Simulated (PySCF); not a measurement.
# C₃H₉F₂PSi: runs on many settings

Aim: see how C₃H₉F₂PSi (`C[Si](C)(C)P(F)F`) answers to the choice of functional, basis, grid and SCF options.

The runs use PySCF 2.14.0, with density-fitted response routines of our own; the level of theory stands in each step. All values are computed, except where a source is named. Atoms count from 0, in the outputs and in this text.

### Step 1. Starting geometry

16 atoms, charge 0, multiplicity 1; geometry from: GFN2-xTB.

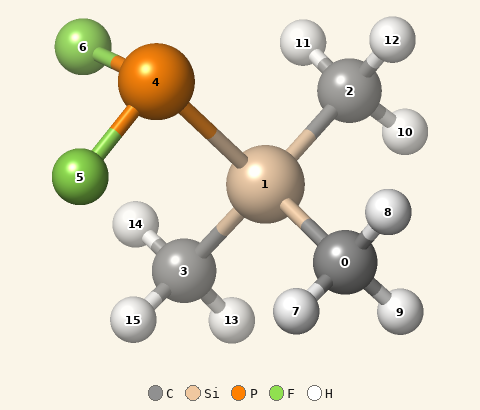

The starting geometry (carbon grey, silicon light orange, phosphorus orange, fluorine green, hydrogen white), atoms numbered.

### Step 2. Nuclear shieldings: PBE0/pcSseg-1

The job: settings as JSON, then the geometry in Å.

```
{"job": {"kind": "nmr", "xc": "PBE0", "basis": "pcSseg-1"}, "charge": 0, "multiplicity": 1}
C     -1.262691    -1.451828    -0.377376
Si    -0.027142    -0.075402     0.086445
C      1.452472    -0.763802     1.072271
C      0.527697     0.936667    -1.434490
P     -1.164852     1.320857     1.555615
F     -2.112854     1.994622     0.403524
F     -0.052759     2.520950     1.498949
H     -2.139180    -1.043978    -0.872255
H     -1.603045    -1.988798     0.503415
H     -0.808706    -2.173372    -1.048951
H      2.034043    -1.455061     0.471232
H      2.115727     0.032786     1.395768
H      1.121801    -1.295875     1.959490
H      1.066321     0.325427    -2.152878
H      1.176935     1.754513    -1.133598
H     -0.331364     1.371238    -1.938570
```

With the program's defaults for keys left out, this is: GIAO PBE0/pcSseg-1 NMR shielding, non-relativistic, gas phase.

The run is started by

```console
$ OMP_NUM_THREADS=1 python probes_run.py task.json out
```

One launch serves the whole session: the jobs run in the order shown.

The log of the run:

```text
coarse grid: 14264 points
cycle   1  E = -949.5191525089  dE =  3.705e-01  |g| = 8.275e-01  |ddm| = 3.513e+00
cycle   2  E = -949.3798184143  dE =  1.393e-01  |g| = 1.239e+00  |ddm| = 1.392e+00
cycle   3  E = -949.6493057327  dE = -2.695e-01  |g| = 1.200e-01  |ddm| = 8.696e-01
cycle   4  E = -949.6520410896  dE = -2.735e-03  |g| = 3.156e-02  |ddm| = 1.112e-01
cycle   5  E = -949.6522605566  dE = -2.195e-04  |g| = 5.242e-03  |ddm| = 3.491e-02
cycle   6  E = -949.6522687095  dE = -8.153e-06  |g| = 1.259e-03  |ddm| = 9.078e-03
final grid: 129032 points
cycle   7  E = -949.7051947813  dE = -3.430e-05  |g| = 7.881e-03  |ddm| = 2.353e-02
cycle   8  E = -949.7051890019  dE =  5.779e-06  |g| = 9.151e-03  |ddm| = 1.617e-02
cycle   9  E = -949.7052109296  dE = -2.193e-05  |g| = 3.071e-04  |ddm| = 8.869e-03
cycle  10  E = -949.7052109380  dE = -8.412e-09  |g| = 2.178e-04  |ddm| = 4.299e-04
cycle  11  E = -949.7052109449  dE = -6.913e-09  |g| = 4.194e-05  |ddm| = 1.520e-04
cycle  12  E = -949.7052109452  dE = -2.983e-10  |g| = 9.798e-06  |ddm| = 5.022e-05
converged SCF energy = -949.7052109452

GIAO shielding tensors (ppm)
atom      isotropic    diamagn.    paramagn.     s11        s22        s33       span
  0 C      191.091     254.971     -63.880    185.535    191.778    195.960     10.425
  1 Si     344.068     881.446    -537.378    329.762    335.453    366.988     37.226
  2 C      191.142     254.966     -63.825    185.575    191.849    196.002     10.427
  3 C      192.276     254.453     -62.177    187.992    189.876    198.960     10.968
  4 P      -65.393     961.655   -1027.047   -391.015    -36.048    230.885    621.900
  5 F      334.881     474.631    -139.750    100.748    242.251    661.645    560.897
  6 F      334.901     474.635    -139.734    100.750    242.323    661.631    560.881
  7 H       31.450      31.327       0.123     26.670     29.241     38.440     11.769
  8 H       31.575      30.976       0.598     27.101     28.754     38.869     11.768
  9 H       31.473      31.255       0.218     27.201     28.719     38.499     11.298
 10 H       31.479      31.261       0.218     27.204     28.725     38.509     11.305
 11 H       31.458      31.331       0.126     26.678     29.241     38.454     11.776
 12 H       31.580      30.981       0.598     27.107     28.755     38.877     11.770
 13 H       31.553      31.387       0.166     27.006     28.820     38.832     11.826
 14 H       31.134      31.500      -0.366     26.411     28.824     38.166     11.755
 15 H       31.135      31.501      -0.367     26.416     28.825     38.164     11.748
```

Wall time 30 s (1 thread of Arm Neoverse V1, shared host); peak memory 0.81 GiB.

Shifts follow as δ = σ(reference) − σ, with reference shieldings (ppm) from runs at the same level and on the same kind of geometry: 1H TMS 31.72, 13C TMS 186.9, 29Si TMS 349.2, 19F CFCl3 170.9, 31P H3PO4 318.4. The references are single molecules in the gas phase, so shifts against H2O, NH3, PH3, H3PO4 or CFCl3 are not on the usual liquid scales and can be off by tens of ppm. Atoms listed in one row are averaged.

```tsv
atoms	environment	σ (ppm)	δ (ppm)	δ scaled to CDCl3
C0, C2, C3	methyl carbon bonded to Si	191.5	-4.6	-6.4
H7, H8, H9, H10, H11 and 4 more	hydrogen on a methyl carbon bonded to Si	31.43	0.29	0.38
Si1	silicon bonded to 3 C, P	344.1	5.1	–
P4	phosphorus bonded to 2 F, Si	-65.4	383.8	–
F5, F6	fluorine bonded to P	334.9	-163.9	–
```

The scaled column applies a straight-line fit of computed shieldings to shifts measured in CDCl3; 19F shifts take a fit of their own (root-mean-square error 0.16 ppm for H, 1.9 ppm for C).

Charges from the same density, by scheme (e):

```tsv
atoms	Mulliken	IAO	Hirshfeld	ESP fit
C0, C2, C3	-0.61	-0.72	-0.21	-0.64
Si1	0.65	0.88	0.35	0.85
P4	0.69	0.82	0.25	0.02
F5, F6	-0.41	-0.49	-0.17	-0.15
```

Mulliken charges:

C0 -0.61; Si1 0.65; C2 -0.61; C3 -0.60; P4 0.69; F5 -0.41; F6 -0.41; H7 0.15; H8 0.14; H9 0.14; H10 0.14; H11 0.15; H12 0.14; H13 0.14; H14 0.15; H15 0.15

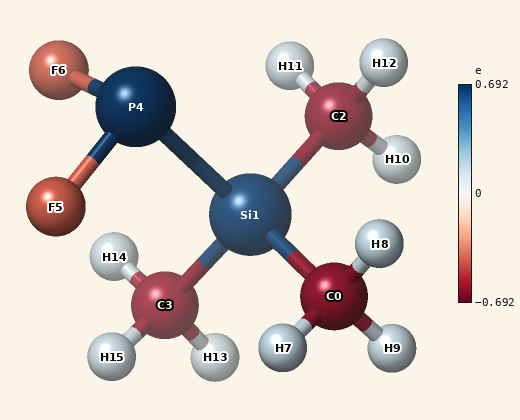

Mulliken charges, as colours on the atoms.

Mayer bond orders: C0–Si1 0.96, Si1–C2 0.96, Si1–C3 0.98, Si1–P4 0.89, P4–F5 0.84, P4–F6 0.84.

The fields below are evaluated on a grid from the run's orbitals.

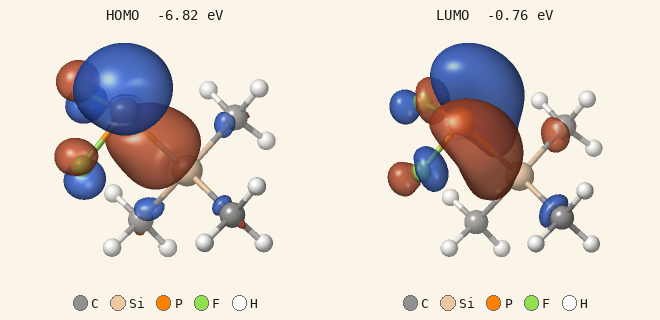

Frontier orbitals at PBE0/pcSseg-1; each surface holds 70 % of the orbital's density, blue and red mark the sign.

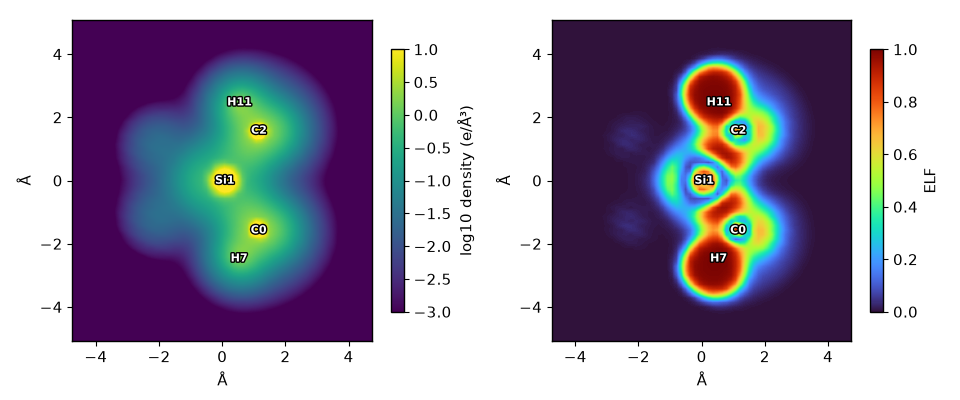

Density (left) and ELF (right) in a plane through or near 5 of the atoms.

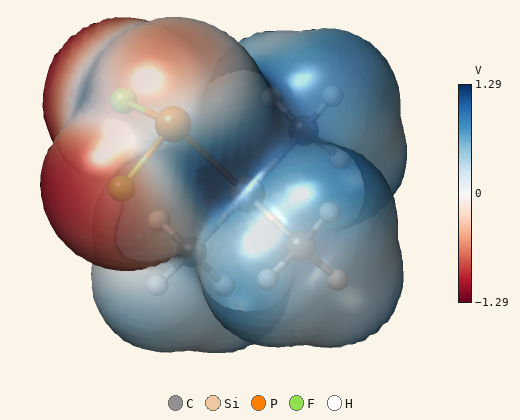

Electrostatic potential on the surface of density 0.002 e/bohr³; red is low, blue high. It runs from -1.02 V near F6 to 1.29 V near P4.

### Step 3. Excited states and response: PBE0/def2-SVPD

Same as in step 2 but for these lines:

```diff
@@ -1,2 +1,2 @@
-{"job": {"kind": "nmr", "xc": "PBE0", "basis": "pcSseg-1"}, "charge": 0, "multiplicity": 1}
+{"job": {"kind": "uv", "xc": "PBE0", "basis": "def2-SVPD", "nstates": 6, "ntriplets": 2}, "charge": 0, "multiplicity": 1}
 C     -1.262691    -1.451828    -0.377376
```

Level: TDDFT PBE0/def2-SVPD, vertical, gas phase, core orbitals frozen in the response.

The log of the run:

```text
coarse grid: 14264 points
cycle   1  E = -949.1138039122  dE =  3.146e-01  |g| = 7.553e-01  |ddm| = 5.365e+00
cycle   2  E = -948.9798022341  dE =  1.340e-01  |g| = 1.149e+00  |ddm| = 1.834e+00
cycle   3  E = -949.2309019227  dE = -2.511e-01  |g| = 1.262e-01  |ddm| = 1.029e+00
cycle   4  E = -949.2341307406  dE = -3.229e-03  |g| = 2.852e-02  |ddm| = 1.705e-01
cycle   5  E = -949.2343243057  dE = -1.936e-04  |g| = 5.572e-03  |ddm| = 4.756e-02
cycle   6  E = -949.2343344076  dE = -1.010e-05  |g| = 1.088e-03  |ddm| = 1.300e-02
cycle   7  E = -949.2343347385  dE = -3.308e-07  |g| = 2.674e-04  |ddm| = 2.652e-03
final grid: 129032 points
cycle   8  E = -949.3488859531  dE = -2.977e-05  |g| = 7.544e-03  |ddm| = 8.500e-02
cycle   9  E = -949.3488809683  dE =  4.985e-06  |g| = 8.712e-03  |ddm| = 2.141e-02
cycle  10  E = -949.3489009183  dE = -1.995e-05  |g| = 4.135e-04  |ddm| = 1.114e-02
cycle  11  E = -949.3489009517  dE = -3.334e-08  |g| = 1.861e-04  |ddm| = 6.896e-04
cycle  12  E = -949.3489009570  dE = -5.351e-09  |g| = 5.786e-05  |ddm| = 2.109e-04
cycle  13  E = -949.3489009579  dE = -8.492e-10  |g| = 9.984e-06  |ddm| = 9.527e-05
converged SCF energy = -949.3489009579

Static polarisability (au): isotropic 90.521, principal 86.189 86.765 98.610

Singlet excitations
state   eV       nm        f      main configurations
  1   4.3546    284.7   0.00112   H->L 0.99
  2   5.4162    228.9   0.08837   H->L+1 0.97
  3   6.3805    194.3   0.01309   H->L+2 0.98
  4   6.9119    179.4   0.01353   H-1->L 0.99
  5   7.0025    177.1   0.01232   H-2->L 0.94
  6   7.2616    170.7   0.25079   H->L+3 0.80

Triplet excitations (Tamm-Dancoff, eV): 3.4994 4.1100
```

Run time: 42 s. Hardware: 1 thread of Arm Neoverse V1, shared host; peak memory 0.87 GiB.

The orbitals next to the gap, with their largest atomic shares:

```tsv
orbital	eV	atoms
HOMO−3	-10.43	P4 33 %, F5 16 %, F6 16 %
HOMO−2	-9.05	C2 27 %, C0 26 %, Si1 21 %
HOMO−1	-8.96	C3 33 %, Si1 21 %, C0 12 %
HOMO	-6.85	P4 49 %, Si1 16 %, F5 12 %
LUMO	-0.92	P4 49 %, F6 13 %, F5 13 %
LUMO+1	-0.31	P4 45 %, Si1 15 %, F5 10 %
LUMO+2	0.44	Si1 16 %, C2 12 %, C0 12 %
```

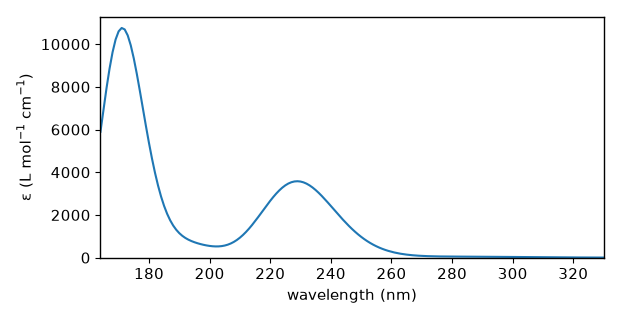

Absorption spectrum: each of the 6 states is a Gaussian band of 0.4 eV half-width at 1/e. Beyond the last state computed it falls off for lack of states.

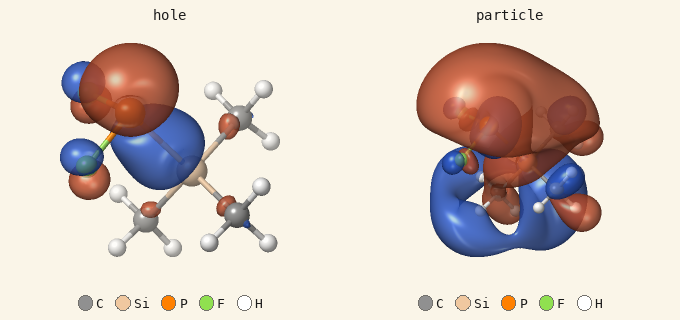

Leading natural transition orbitals of singlet state 6: the electron leaves the hole (left) for the particle orbital (right).

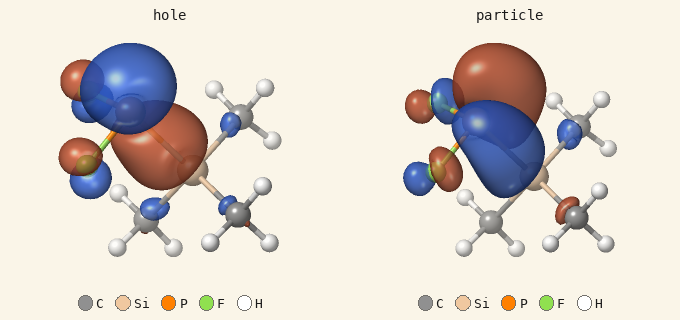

Leading natural transition orbitals of singlet state 1: the electron leaves the hole (left) for the particle orbital (right).

Ground-state properties from the same run:

```tsv
property	computed
dipole moment (D)	2.96
polarisability (Å³)	13.41
HOMO–LUMO gap (eV)	5.93
−ε(HOMO) (eV)	6.85
```

### Step 4. Indirect couplings: mPW1PW91/aug-cc-pVDZ

Same as in step 3 but for these lines:

```diff
@@ -1,2 +1,2 @@
-{"job": {"kind": "uv", "xc": "PBE0", "basis": "def2-SVPD", "nstates": 6, "ntriplets": 2}, "charge": 0, "multiplicity": 1}
+{"job": {"kind": "j", "xc": "mPW1PW91", "basis": "aug-cc-pVDZ"}, "charge": 0, "multiplicity": 1}
 C     -1.262691    -1.451828    -0.377376
```

Level: mPW1PW91/aug-cc-pVDZ indirect spin-spin coupling, non-relativistic, gas phase.

The log of the run:

```text
coarse grid: 14264 points
cycle   1  E = -950.1970858322  dE =  4.102e-01  |g| = 7.903e-01  |ddm| = 8.821e+00
cycle   2  E = -950.0468330347  dE =  1.503e-01  |g| = 1.212e+00  |ddm| = 3.042e+00
cycle   3  E = -950.3234070547  dE = -2.766e-01  |g| = 1.331e-01  |ddm| = 1.707e+00
cycle   4  E = -950.3270629960  dE = -3.656e-03  |g| = 2.845e-02  |ddm| = 2.731e-01
cycle   5  E = -950.3272568150  dE = -1.938e-04  |g| = 6.107e-03  |ddm| = 7.045e-02
cycle   6  E = -950.3272694582  dE = -1.264e-05  |g| = 1.106e-03  |ddm| = 1.859e-02
cycle   7  E = -950.3272697965  dE = -3.383e-07  |g| = 2.778e-04  |ddm| = 3.367e-03
final grid: 129032 points
cycle   8  E = -950.3388457355  dE = -3.125e-05  |g| = 6.026e-03  |ddm| = 1.629e-01
cycle   9  E = -950.3388428452  dE =  2.890e-06  |g| = 6.884e-03  |ddm| = 2.998e-02
cycle  10  E = -950.3388553785  dE = -1.253e-05  |g| = 2.975e-04  |ddm| = 1.439e-02
cycle  11  E = -950.3388553955  dE = -1.703e-08  |g| = 1.892e-04  |ddm| = 9.267e-04
cycle  12  E = -950.3388554016  dE = -6.051e-09  |g| = 5.869e-05  |ddm| = 3.202e-04
cycle  13  E = -950.3388554024  dE = -8.083e-10  |g| = 9.326e-06  |ddm| = 1.187e-04
converged SCF energy = -950.3388554024

Indirect spin-spin couplings (Hz)
  i      j    bonds     total        FC       PSO       DSO        SD
  0 C    1 Si   1    -56.812   -57.135     1.561    -0.107    -1.132
  0 C    2 C    2      1.432     1.553    -0.109    -0.012         -
  0 C    3 C    2      2.321     2.448    -0.116    -0.011         -
  0 C    4 P    2      9.832    10.114     0.001     0.030    -0.313
  0 C    5 F    3      0.195     0.023     0.217     0.045    -0.089
  0 C    6 F    3      4.733     5.047    -0.448    -0.287     0.421
  0 C    7 H    1    141.531   139.451     1.353     0.727         -
  0 C    8 H    1    140.463   138.327     1.414     0.722         -
  0 C    9 H    1    141.838   139.727     1.405     0.707         -
  0 C   10 H    3      0.481     0.514    -0.011    -0.022         -
  0 C   11 H    3      4.719     4.949     0.134    -0.364         -
  0 C   12 H    3      0.168     0.169    -0.017     0.016         -
  0 C   13 H    3      0.172     0.202    -0.006    -0.023         -
  0 C   14 H    3      4.498     4.727     0.132    -0.361         -
  0 C   15 H    3      0.109     0.114    -0.027     0.021         -
  1 Si   2 C    1    -56.879   -57.202     1.560    -0.107    -1.131
  1 Si   3 C    1    -59.337   -60.012     1.846    -0.110    -1.060
  1 Si   4 P    1     35.032    43.243     4.024    -0.156   -12.079
  1 Si   5 F    2    -19.859   -20.161     2.323    -0.077    -1.944
  1 Si   6 F    2    -19.712   -20.035     2.338    -0.077    -1.938
  1 Si   7 H    2      7.055     6.971     0.220     0.015    -0.151
  1 Si   8 H    2      6.641     6.531     0.225     0.022    -0.137
  1 Si   9 H    2      7.432     7.401     0.178     0.031    -0.178
  1 Si  10 H    2      7.437     7.406     0.178     0.031    -0.178
  1 Si  11 H    2      7.022     6.937     0.220     0.015    -0.151
  1 Si  12 H    2      6.637     6.527     0.224     0.022    -0.137
  1 Si  13 H    2      6.745     6.659     0.213     0.032    -0.159
  1 Si  14 H    2      7.827     7.738     0.263    -0.002    -0.172
  1 Si  15 H    2      7.823     7.733     0.264    -0.002    -0.172
  2 C    3 C    2      2.312     2.439    -0.116    -0.011         -
  2 C    4 P    2      9.855    10.136     0.001     0.030    -0.311
  2 C    5 F    3      4.759     5.073    -0.451    -0.287     0.425
  2 C    6 F    3      0.155    -0.016     0.220     0.043    -0.092
  2 C    7 H    3      4.715     4.945     0.134    -0.364         -
  2 C    8 H    3      0.185     0.185    -0.017     0.016         -
  2 C    9 H    3      0.474     0.508    -0.010    -0.023         -
  2 C   10 H    1    141.755   139.642     1.406     0.707         -
  2 C   11 H    1    141.498   139.416     1.355     0.727         -
  2 C   12 H    1    140.434   138.297     1.415     0.722         -
  2 C   13 H    3      0.170     0.200    -0.006    -0.023         -
  2 C   14 H    3      0.101     0.107    -0.026     0.021         -
  2 C   15 H    3      4.499     4.729     0.132    -0.361         -
  3 C    4 P    2      2.690     2.714     0.263    -0.007    -0.280
  3 C    5 F    3      2.968     3.127    -0.369     0.124     0.085
  3 C    6 F    3      3.031     3.190    -0.373     0.125     0.088
  3 C    7 H    3      0.076     0.086    -0.028     0.017         -
  3 C    8 H    3      4.438     4.668     0.132    -0.363         -
  3 C    9 H    3      0.147     0.174    -0.015    -0.012         -
  3 C   10 H    3      0.136     0.163    -0.015    -0.013         -
  3 C   11 H    3      0.087     0.098    -0.028     0.017         -
  3 C   12 H    3      4.435     4.666     0.132    -0.363         -
  3 C   13 H    1    142.569   140.470     1.380     0.718         -
  3 C   14 H    1    142.283   140.243     1.288     0.752         -
  3 C   15 H    1    142.253   140.213     1.288     0.752         -
  4 P    5 F    1   -913.927  -878.359  -100.230     0.907    63.756
  4 P    6 F    1   -914.072  -878.609  -100.196     0.907    63.826
  4 P    7 H    3     -0.417    -0.419     0.034     0.115    -0.146
  4 P    8 H    3      0.558     0.739    -0.284     0.203    -0.100
  4 P    9 H    3     11.483    11.496     0.293    -0.416     0.110
  4 P   10 H    3     11.550    11.563     0.292    -0.415     0.110
  4 P   11 H    3     -0.386    -0.387     0.033     0.114    -0.146
  4 P   12 H    3      0.564     0.746    -0.287     0.205    -0.100
  4 P   13 H    3      3.868     3.886     0.288    -0.485     0.179
  4 P   14 H    3     -0.672     0.077    -0.253    -0.031    -0.464
  4 P   15 H    3     -0.671     0.078    -0.253    -0.031    -0.465
  5 F    6 F    2    409.791    62.194   220.845    -0.099   126.851
  5 F    7 H    4      0.996     0.329    -0.299     0.965     0.001
  5 F    8 H    4      0.676     0.261     0.767    -0.290    -0.061
  5 F   10 H    4      2.279     3.326     0.097    -1.194     0.050
  5 F   11 H    4     -2.124    -0.648    -0.247    -1.013    -0.217
  5 F   12 H    4     -2.217    -0.795    -0.275    -1.087    -0.060
  5 F   13 H    4      1.627     2.178     0.270    -0.788    -0.034
  5 F   14 H    4     -0.246    -0.105    -0.179     0.095    -0.056
  5 F   15 H    4      0.963     0.743    -1.300     1.335     0.185
  6 F    7 H    4     -2.119    -0.647    -0.244    -1.010    -0.218
  6 F    8 H    4     -2.217    -0.795    -0.273    -1.089    -0.059
  6 F    9 H    4      2.265     3.310     0.099    -1.193     0.049
  6 F   11 H    4      0.963     0.294    -0.291     0.956     0.003
  6 F   12 H    4      0.663     0.252     0.768    -0.293    -0.063
  6 F   13 H    4      1.643     2.194     0.270    -0.787    -0.033
  6 F   14 H    4      0.991     0.771    -1.303     1.338     0.185
  6 F   15 H    4     -0.253    -0.113    -0.185     0.100    -0.055
  7 H    8 H    2    -14.111   -14.143     2.273    -2.241         -
  7 H    9 H    2    -14.161   -14.143     2.301    -2.320         -
  7 H   10 H    4     -0.771    -0.273     0.728    -1.226         -
  7 H   11 H    4      0.695     1.428     0.836    -1.569         -
  7 H   12 H    4     -0.672    -0.215     0.690    -1.146         -
  7 H   14 H    4     -0.679    -0.214     0.680    -1.145         -
  7 H   15 H    4      0.310    -0.043    -0.571     0.924         -
  8 H    9 H    2    -14.152   -14.140     2.324    -2.337         -
  8 H   11 H    4     -0.663    -0.207     0.691    -1.147         -
  8 H   12 H    4      0.328    -0.037    -0.543     0.908         -
  8 H   13 H    4     -0.763    -0.268     0.726    -1.221         -
  8 H   14 H    4      0.630     1.364     0.833    -1.567         -
  8 H   15 H    4     -0.694    -0.226     0.687    -1.155         -
  9 H   10 H    4      0.169    -0.065    -0.385     0.619         -
  9 H   11 H    4     -0.771    -0.273     0.728    -1.226         -
  9 H   14 H    4     -0.726    -0.231     0.708    -1.203         -
 10 H   11 H    2    -14.178   -14.160     2.302    -2.321         -
 10 H   12 H    2    -14.163   -14.152     2.324    -2.335         -
 10 H   15 H    4     -0.730    -0.235     0.708    -1.204         -
 11 H   12 H    2    -14.117   -14.149     2.274    -2.242         -
 11 H   14 H    4      0.311    -0.042    -0.570     0.923         -
 11 H   15 H    4     -0.675    -0.209     0.680    -1.146         -
 12 H   13 H    4     -0.764    -0.268     0.727    -1.222         -
 12 H   14 H    4     -0.698    -0.230     0.687    -1.155         -
 12 H   15 H    4      0.629     1.364     0.833    -1.567         -
 13 H   14 H    2    -13.942   -13.916     2.256    -2.282         -
 13 H   15 H    2    -13.939   -13.914     2.256    -2.281         -
 14 H   15 H    2    -14.489   -14.537     2.121    -2.072         -
```

Run time: 86 s. Hardware: 1 thread of Arm Neoverse V1, shared host; peak memory 1 GiB.

This basis has no tight s functions, so the Fermi-contact terms are rough.

A choice of the couplings up to four bonds, sorted by the number of bonds, with means over like pairs; isotopes 13C, 19F, 1H, 31P, 29Si:

```tsv
pair	bonds	J (Hz)	Fermi contact (Hz)
P4–F5	1	-914.0	-878.5
C0–H7	1	141.6	139.5
C0–Si1	1	-57.7	-58.1
Si1–P4	1	35.0	43.2
F5–F6	2	409.8	62.2
Si1–F5	2	-19.8	-20.1
H7–H8	2	-14.1	-14.1
C0–P4	2	7.5	7.7
Si1–H7	2	7.2	7.1
C0–C2	2	2.0	2.1
P4–H7	3	2.9	3.1
C0–F5	3	2.6	2.7
C0–H10	3	1.6	1.7
```

Means hide unlike values in this fixed geometry: C0–P4 from 2.7 to 9.9 Hz; P4–H7 from -0.7 to 11.6 Hz; C0–F5 from 0.2 to 4.8 Hz. They hold only if the pairs exchange fast.

The spin-dipole term was solved for some atoms only; pairs without it lack that part.

Joined with the shifts from before (PBE0/pcSseg-1, scaled to CDCl3), the couplings predict the line list below for 400 MHz.

1H NMR δ 0.38 (d, J = 2.9 Hz, 9H).

(Part 1 of 2 ends here.)
